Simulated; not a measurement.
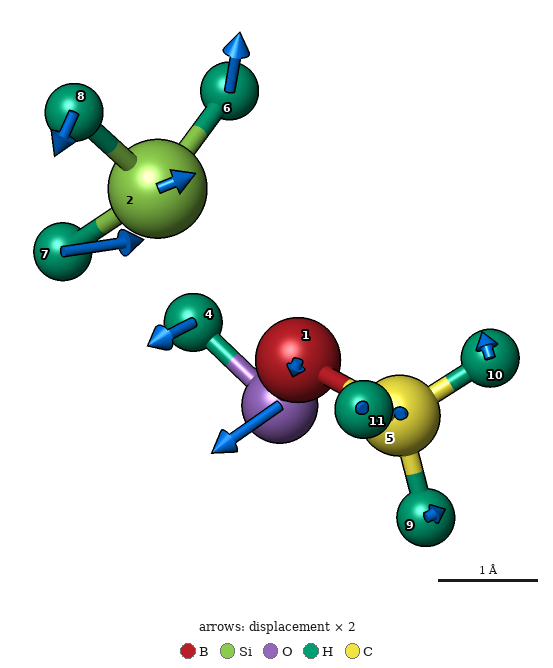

A constrained relaxation of CH₇BOSi. The starting structure is drawn; blue arrows show the displacements, 2 times their true length. The two geometries are superimposed by the best rigid fit.

A ball-and-stick model, seen from a free direction.

The reaction that was planned forms Si2–H4 and breaks B1–Si2, O3–H4 (atoms numbered from 1 in input order).

Computed with an electronic-structure code, RKS PBE0-D4/def2-SVP.

Input file:
```yaml
crystal:
  periodic: [false, false, false]
  atoms:
    - {symbol: B, position_ang: [-0.406400, 0.296800, -0.251000]}
    - {symbol: Si, position_ang: [1.387300, -0.982600, 0.292800]}
    - {symbol: O, position_ang: [-0.574900, -0.314200, -1.419400]}
    - {symbol: H, position_ang: [0.439800, -1.058900, -1.334800]}
    - {symbol: C, position_ang: [-1.362200, 1.386700, 0.366200]}
    - {symbol: H, position_ang: [0.850100, -2.285600, 0.712500]}
    - {symbol: H, position_ang: [1.942500, -1.231600, -1.092400]}
    - {symbol: H, position_ang: [2.565400, -0.752400, 1.134200]}
    - {symbol: H, position_ang: [-1.947100, 1.896100, -0.397100]}
    - {symbol: H, position_ang: [-2.066700, 0.908100, 1.045800]}
    - {symbol: H, position_ang: [-0.827900, 2.137500, 0.943300]}
basis:
  gaussian: {orbitals: def2-SVP}
hamiltonian: {xc: pbe0, dispersion: d4}
relax: {f_tol: 0.08, max_steps: 120, escape_saddle: false, constraints: [{distance: [1, 3]}, {distance: [0, 1]}, {distance: [2, 3]}]}
```

**What happened in the run?**

The optimiser took 6 steps. The atom that moves furthest after the best rigid fit is H7 (0.48 Å). Largest moves by element: H 0.48 Å, O 0.45 Å, Si 0.22 Å, B 0.10 Å, C 0.06 Å. Some distances before and after: Si2–H7 1.513 → 1.566 Å, Si2–O3 2.689 → 2.734 Å, Si2–H6 1.471 → 1.499 Å, B1–C5 1.576 → 1.557 Å. Among the angles between lasting bonds that change: O3–B1–C5 125.8° → 131.6°, B1–O3–H4 96.3° → 92.6°, H6–Si2–H7 104.4° → 101.0°. Among other motions, groups turn about B1–C5 by about 25°.

Cost: the PBE0-D4/def2-SVP run behind this (11 atoms in its input) took 8.5 s (wall time) on 4 threads (processor not recorded). The program was a development build.
